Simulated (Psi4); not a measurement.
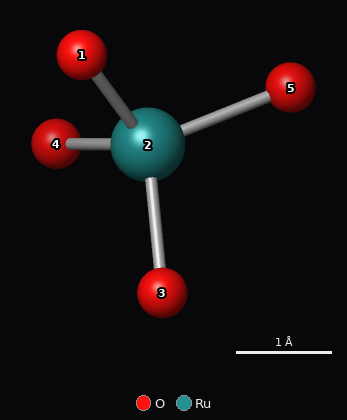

Figure 1. The input geometry (ball-and-stick view, seen at a tilt; atoms are numbered from 1 in the order of the input). Sticks mark near contacts.

# Geometry relaxation, with input and output: RuO4 (part 1 of 3)

System: RuO4, SMILES [O]=[Ru](=[O])(=[O])=[O].
Method: wB97X-D/def2-SVPD, RKS (Psi4 1.11).

The run did not end well. The geometry comes from this level: PBE0-D4/def2-TZVP.

What the program printed
```
Psi4 1.11 release

gradient() will perform analytic gradient computation.

   => Loading Basis Set <=

    Name: DEF2-SVPD
    Role: ORBITAL
    Keyword: BASIS

    !!!  WARNING: ECP capability is in beta. Please check occupations closely.  !!!

   => WB97X-D: Empirical Dispersion <=

    Chai and Head-Gordon Dispersion Correction

        s6 =       1.000000

         ---------------------------------------------------------
                                   SCF
                              RKS Reference
                        1 Threads,   1525 MiB Core
         ---------------------------------------------------------

  ==> Geometry <==

    Molecular point group: c1
    Full point group: C1

    Geometry (in Angstrom), charge = 0, multiplicity = 1:

       Center              X                  Y                   Z               Mass
    ------------   -----------------  -----------------  -----------------  -----------------
         O           -0.000000044350     0.000000006259    -1.663006040273    15.994914619570
         RU          -0.000000044350     0.000000006259    -0.000000040273   101.904344100000
         O           -0.000000044350    -1.567904756797     0.554334598870    15.994914619570
         O            1.357890364758     0.783943008397     0.554345504177    15.994914619570
         O           -1.357889993503     0.783961702261     0.554326193809    15.994914619570

  Running in c1 symmetry.

  Rotational constants: A =      0.14291  B =      0.14290  C =      0.14290 [cm^-1]
  Rotational constants: A =   4284.27219  B =   4284.12668  C =   4284.10546 [MHz]
  Nuclear repulsion =  237.743967169219445

  Charge       = 0
  Multiplicity = 1
  Electrons    = 48
  Nalpha       = 24
  Nbeta        = 24

  ==> Algorithm <==

  SCF Algorithm Type is DF.
  DIIS enabled.
  MOM disabled.
  Fractional occupation disabled.
  Guess Type is SAD.
  Energy threshold   = 1.00e-08
  Density threshold  = 1.00e-08
  Integral threshold = 1.00e-12

  ==> Primary Basis <==

  Basis Set: DEF2-SVPD
    Blend: DEF2-SVPD
    Number of shells: 48
    Number of basis functions: 126
    Number of Cartesian functions: 139
    Spherical Harmonics?: true
    Max angular momentum: 3

  Core potential: DEF2-SVPD
    Number of shells: 4
    Number of ECP primitives: 14
    Number of ECP core electrons: 28
    Max angular momentum: 3

  ==> DFT Potential <==

   => LibXC <=

    Version 7.1.2

   => Composite Functional: WB97X-D <=

    wB97X-D Hyb-GGA Exchange-Correlation Functional

    Deriv               =              1
    GGA                 =           TRUE
    Meta                =          FALSE

    Exchange Hybrid     =           TRUE
    MP2 Hybrid          =          FALSE

   => Exchange-Correlation Functionals <=

    1.0000   wB97X-D range-separated functional

   => Exact (HF) Exchange <=

    0.7780            HF,LR [omega = 0.2000]
    0.2220               HF

   => LibXC Density Thresholds  <==

    XC_HYB_GGA_XC_WB97X_D:  1.00E-14

   => Molecular Quadrature <=

    Radial Scheme          =       TREUTLER
    Pruning Scheme         =           NONE
    Nuclear Scheme         =       TREUTLER

    Blocking Scheme        =         OCTREE
    BS radius alpha        =              1
    Pruning alpha          =              1
    Radial Points          =             75
    Spherical Points       =            302
    Total Points           =         109378
    Total Blocks           =            897
    Max Points             =            253
    Max Functions          =            124
    Weights Tolerance      =       1.00E-15

   => Loading Basis Set <=

    Name: (DEF2-SVPD AUX)
    Role: JKFIT
    Keyword: DF_BASIS_SCF

  ==> Integral Setup <==

  DFHelper Memory: AOs need 0.207 GiB; user supplied 0.763 GiB.
  SCF_SUBTYPE=INCORE selected. In-core MEM_DF algorithm will be used.
  Using in-core AOs.

  ==> MemDFJK: Density-Fitted J/K Matrices <==

    J tasked:                   Yes
    K tasked:                   Yes
    wK tasked:                  Yes
    Omega:                2.000E-01
    Memory [MiB]:               781
    Algorithm:                 Core
    Schwarz Cutoff:           1E-12
    Mask sparsity (%):       0.1512
    Fitting Condition:        1E-10

   => Auxiliary Basis Set <=

  Basis Set: (DEF2-SVPD AUX)
    Blend: DEF2-UNIVERSAL-JKFIT
    Number of shells: 149
    Number of basis functions: 563
    Number of Cartesian functions: 756
    Spherical Harmonics?: true
    Max angular momentum: 6

  Cached 100.0% of DFT collocation blocks in 0.355 [GiB].

  Minimum eigenvalue in the overlap matrix is 1.5560230076E-03.
  Reciprocal condition number of the overlap matrix is 2.0775064252E-04.
    Using symmetric orthogonalization.

  ==> Pre-Iterations <==

  SCF Guess: Superposition of Atomic Densities via on-the-fly atomic UHF (no occupation information).

   -------------------------
    Irrep   Nso     Nmo
   -------------------------
     A        126     126
   -------------------------
    Total     126     126
   -------------------------

  ==> Iterations <==

                           Total Energy        Delta E     RMS |[F,P]|

   @DF-RKS iter SAD:  -394.31992726103908   -3.94320e+02   0.00000e+00
   @DF-RKS iter   1:  -393.16870238431864    1.15122e+00   1.84842e-02 DIIS/ADIIS
   @DF-RKS iter   2:  -385.77144385825108    7.39726e+00   3.53413e-02 DIIS/ADIIS
   @DF-RKS iter   3:  -395.36584146395063   -9.59440e+00   4.91862e-03 DIIS/ADIIS
   @DF-RKS iter   4:  -395.38511935408707   -1.92779e-02   4.57564e-03 DIIS/ADIIS
   @DF-RKS iter   5:  -395.49709162633218   -1.11972e-01   2.14547e-03 DIIS/ADIIS
   @DF-RKS iter   6:  -395.50985831220521   -1.27667e-02   1.65182e-03 DIIS/ADIIS
   @DF-RKS iter   7:  -395.52775120740125   -1.78929e-02   2.06215e-04 DIIS/ADIIS
   @DF-RKS iter   8:  -395.52838005552667   -6.28848e-04   3.07160e-04 DIIS/ADIIS
   @DF-RKS iter   9:  -395.52937395494649   -9.93899e-04   9.23115e-05 DIIS
   @DF-RKS iter  10:  -395.53015929187313   -7.85337e-04   8.23538e-05 DIIS
   @DF-RKS iter  11:  -395.53056181954184   -4.02528e-04   8.66851e-05 DIIS
   @DF-RKS iter  12:  -395.53109027259796   -5.28453e-04   2.54827e-05 DIIS
   @DF-RKS iter  13:  -395.53112657557375   -3.63030e-05   1.48164e-05 DIIS
   @DF-RKS iter  14:  -395.53114717272967   -2.05972e-05   1.05847e-05 DIIS
   @DF-RKS iter  15:  -395.53115096889354   -3.79616e-06   4.54653e-06 DIIS
   @DF-RKS iter  16:  -395.53115135941425   -3.90521e-07   5.46385e-06 DIIS
   @DF-RKS iter  17:  -395.53115160190458   -2.42490e-07   1.31001e-06 DIIS
   @DF-RKS iter  18:  -395.53115171345456   -1.11550e-07   6.08439e-07 DIIS
   @DF-RKS iter  19:  -395.53115174534298   -3.18884e-08   4.39610e-07 DIIS
   @DF-RKS iter  20:  -395.53115175246239   -7.11941e-09   3.65582e-07 DIIS
   @DF-RKS iter  21:  -395.53115176245029   -9.98790e-09   2.36112e-07 DIIS
   @DF-RKS iter  22:  -395.53115177493095   -1.24807e-08   2.39991e-07 DIIS
   @DF-RKS iter  23:  -395.53115177680490   -1.87396e-09   2.03195e-07 DIIS
   @DF-RKS iter  24:  -395.53115179689649   -2.00916e-08   1.46294e-07 DIIS
   @DF-RKS iter  25:  -395.53115180544381   -8.54732e-09   1.25051e-07 DIIS
   @DF-RKS iter  26:  -395.53115182652454   -2.10807e-08   8.37924e-08 DIIS
   @DF-RKS iter  27:  -395.53115183743819   -1.09137e-08   5.48253e-08 DIIS
   @DF-RKS iter  28:  -395.53115183982470   -2.38651e-09   5.45217e-08 DIIS
   @DF-RKS iter  29:  -395.53115184036920   -5.44503e-10   3.05823e-08 DIIS
   @DF-RKS iter  30:  -395.53115184069998   -3.30772e-10   4.11964e-08 DIIS
   @DF-RKS iter  31:  -395.53115184070492   -4.94538e-12   2.99225e-08 DIIS
   @DF-RKS iter  32:  -395.53115184081048   -1.05558e-10   3.33540e-08 DIIS
   @DF-RKS iter  33:  -395.53115184106002   -2.49543e-10   2.37195e-08 DIIS
   @DF-RKS iter  34:  -395.53115184119230   -1.32275e-10   2.04116e-08 DIIS
   @DF-RKS iter  35:  -395.53115184128848   -9.61791e-11   1.68243e-08 DIIS
   @DF-RKS iter  36:  -395.53115184136487   -7.63976e-11   1.54456e-08 DIIS
   @DF-RKS iter  37:  -395.53115184140677   -4.18936e-11   8.37493e-09 DIIS
  Energy and wave function converged.

  ==> Post-Iterations <==

   Electrons on quadrature grid:
      Ntotal   =   48.0000551083 ; deviation = 5.511e-05

    Orbital Energies [Eh]
    ---------------------

    Doubly Occupied:

       1A    -19.644995     2A    -19.644948     3A    -19.616067
       4A    -19.616033     5A     -3.627609     6A     -2.465550
       7A     -2.463528     8A     -2.462864     9A     -1.342607
      10A     -1.333551    11A     -1.320810    12A     -1.318061
      13A     -0.868373    14A     -0.866580    15A     -0.860468
      16A     -0.859489    17A     -0.858129    18A     -0.734750
      19A     -0.705780    20A     -0.694442    21A     -0.693383
      22A     -0.672830    23A     -0.671677    24A     -0.640833

    Virtual:

      25A     -0.495090    26A     -0.493552    27A     -0.360528
      28A     -0.338151    29A     -0.335628    30A     -0.243084
      31A     -0.242652    32A     -0.240967    33A     -0.059590
      34A      0.021735    35A      0.023039    36A      0.023301
      37A      0.072835    38A      0.096752    39A      0.097140
      40A      0.138755    41A      0.146138    42A      0.157477
      43A      0.167937    44A      0.192699    45A      0.197827
      46A      0.199202    47A      0.224881    48A      0.241934
      49A      0.243063    50A      0.254601    51A      0.262696
      52A      0.263089    53A      0.347602    54A      0.383179
      55A      0.388643    56A      0.393709    57A      0.398850
      58A      0.458402    59A      0.462817    60A      0.465708
      61A      0.468648    62A      0.511335    63A      0.519897
      64A      0.547816    65A      0.551252    66A      0.557381
      67A      0.601711    68A      0.609535    69A      0.647126
      70A      0.648640    71A      0.657891    72A      0.663028
      73A      0.664135    74A      0.676637    75A      0.688178
      76A      0.743254    77A      0.751547    78A      0.767742
      79A      0.855249    80A      0.862582    81A      0.928661
      82A      1.003586    83A      1.005323    84A      1.010807
      85A      1.239954    86A      1.252950    87A      1.258061
      88A      1.308611    89A      1.345200    90A      1.348206
      91A      1.383445    92A      1.425975    93A      1.574019
      94A      1.578031    95A      1.645304    96A      1.645987
      97A      1.650006    98A      1.672868    99A      1.675087
     100A      1.679016   101A      1.697793   102A      1.762801
     103A      1.767621   104A      1.884762   105A      1.974072
     106A      2.586078   107A      2.594376   108A      2.597537
     109A      2.613657   110A      2.622681   111A      2.623844
     112A      2.628727   113A      2.630189   114A      2.658580
     115A      2.666475   116A      2.703811   117A      2.710268
     118A      2.718518   119A      2.749194   120A      2.754444
     121A      2.766135   122A      2.951220   123A      2.952902
     124A      2.960643   125A      3.464607   126A     45.747707

    Final Occupation by Irrep:
              A
    DOCC [    24 ]
    NA   [    24 ]
    NB   [    24 ]

  @DF-RKS Final Energy:  -395.53115184140677

   => Energetics <=

    Nuclear Repulsion Energy =            237.7439671692194452
    One-Electron Energy =               -1038.0770208897388329
    Two-Electron Energy =                 435.1272673405722458
    DFT Exchange-Correlation Energy =     -30.3247053565132880
    Empirical Dispersion Energy =          -0.0006601049463411
    VV10 Nonlocal Energy =                  0.0000000000000000
    Total Energy =                       -395.5311518414067677

Computation Completed

Properties will be evaluated at   0.000000,   0.000000,   0.000000 [a0]

Properties computed using the SCF density matrix

 Multipole Moments:

 ------------------------------------------------------------------------------------
     Multipole            Electronic (a.u.)      Nuclear  (a.u.)        Total (a.u.)
 ------------------------------------------------------------------------------------

 L = 1.  Multiply by 2.5417464519 to convert [e a0] to [Debye]
 Dipole X            :          0.0002963            0.0000029            0.0002992
 Dipole Y            :          3.3282365           -0.0000004            3.3282361
 Dipole Z            :          2.3538168            0.0000027            2.3538195
 Magnitude           :                                                    4.0764717

 ------------------------------------------------------------------------------------

	total time  =         21 seconds =       0.35 minutes

         ------------------------------------------------------------
                                   SCF GRAD
         ------------------------------------------------------------

  ==> Geometry <==

    Molecular point group: c1
    Full point group: C1

    Geometry (in Angstrom), charge = 0, multiplicity = 1:

       Center              X                  Y                   Z               Mass
    ------------   -----------------  -----------------  -----------------  -----------------
         O           -0.000000044350     0.000000006259    -1.663006040273    15.994914619570
         RU          -0.000000044350     0.000000006259    -0.000000040273   101.904344100000
         O           -0.000000044350    -1.567904756797     0.554334598870    15.994914619570
         O            1.357890364758     0.783943008397     0.554345504177    15.994914619570
         O           -1.357889993503     0.783961702261     0.554326193809    15.994914619570

  Nuclear repulsion =  237.743967169219388

  ==> Basis Set <==

  Basis Set: DEF2-SVPD
    Blend: DEF2-SVPD
    Number of shells: 48
    Number of basis functions: 126
    Number of Cartesian functions: 139
    Spherical Harmonics?: true
    Max angular momentum: 3

  Core potential: DEF2-SVPD
    Number of shells: 4
    Number of ECP primitives: 14
    Number of ECP core electrons: 28
    Max angular momentum: 3

  ==> DFJKGrad: Density-Fitted SCF Gradients <==

    Gradient:                    1
    J tasked:                  Yes
    K tasked:                  Yes
    wK tasked:                 Yes
    Omega:               2.000E-01
    Integrals threads:           1
    Memory [MiB]:             1144
    Schwarz Cutoff:          1E-12
    Fitting Condition:       1E-10

   => Auxiliary Basis Set <=

  Basis Set: (DEF2-SVPD AUX)
    Blend: DEF2-UNIVERSAL-JKFIT
    Number of shells: 149
    Number of basis functions: 563
    Number of Cartesian functions: 756
    Spherical Harmonics?: true
    Max angular momentum: 6

   => Molecular Quadrature <=

    Radial Scheme          =       TREUTLER
    Pruning Scheme         =           NONE
    Nuclear Scheme         =       TREUTLER
```

Cost: the Psi4 run behind this (5 atoms in its input) lasted 9.6 min of wall time on one thread of Intel Xeon 6975P-C (Granite Rapids). Launch command: `psi4 -n 1 input.in input.out`. The host was shared with other jobs, which can slow a run.
